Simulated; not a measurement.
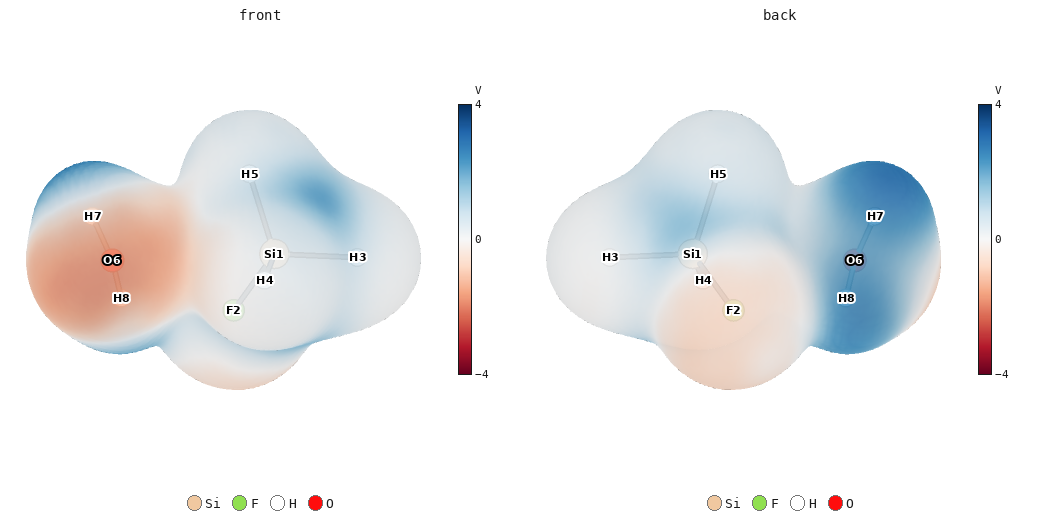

Figure 1: FH3Si···H2O. The molecular electrostatic potential painted on the density surface at 0.004 e/bohr³, seen from the front and from behind; red is negative and blue positive.

Not at a stationary point (largest force 0.9 eV/Å).

These are results of an electronic-structure code, RKS BLYP/6-31G*, not measurements.

Input

```
crystal:
  periodic: [false, false, false]
  atoms:
    - { symbol: Si, position_ang: [0.0, 0.0, 0.0] }
    - { symbol: F, position_ang: [0.0, 0.0, 1.94] }
    - { symbol: H, position_ang: [1.3768, 0.0, -0.4862] }
    - { symbol: H, position_ang: [-0.6877, 1.1914, -0.4862] }
    - { symbol: H, position_ang: [-0.6877, -1.1914, -0.4862] }
    - { symbol: O, position_ang: [-1.879, 0.0, 0.6243] }
    - { symbol: H, position_ang: [-2.4241, -0.6297, 0.053] }
    - { symbol: H, position_ang: [-1.1493, 0.0, 1.6846] }
basis:
  gaussian: { orbitals: "6-31G*" }
hamiltonian:
  xc: blyp
relax:
  f_tol: 0.15
  max_steps: 25
  restrain:
    - { distance: [0, 5], at: 2.88, k: 30.0 }
    - { distance: [7, 1], at: 2.12, k: 30.0 }
    - { distance: [0, 1], at: 1.59, k: 30.0 }
    - { distance: [7, 5], at: 1.01, k: 30.0 }
output:
  orbitals: {}
```

Run with:

```sh
dft run input.yaml --threads 1 --pin off --max-ram 2048MiB --backend cpu --events-out ev --progress --plain --runs-dir out
```

The fields are those of the run's last geometry, not of the input's.

> Describe the electrostatic potential map.

The most negative region (about −1.8 V) lies over O6, the most positive (about +3.0 V) over H7. O6 is a likely acceptor of a hydrogen bond.

Timing: the BLYP/6-31G* relaxation behind this (8 atoms in its input) needed 18 s of wall time on one thread of Arm Neoverse V1, with a peak memory of 0.12 GiB. The host was shared, and the program was a development build.
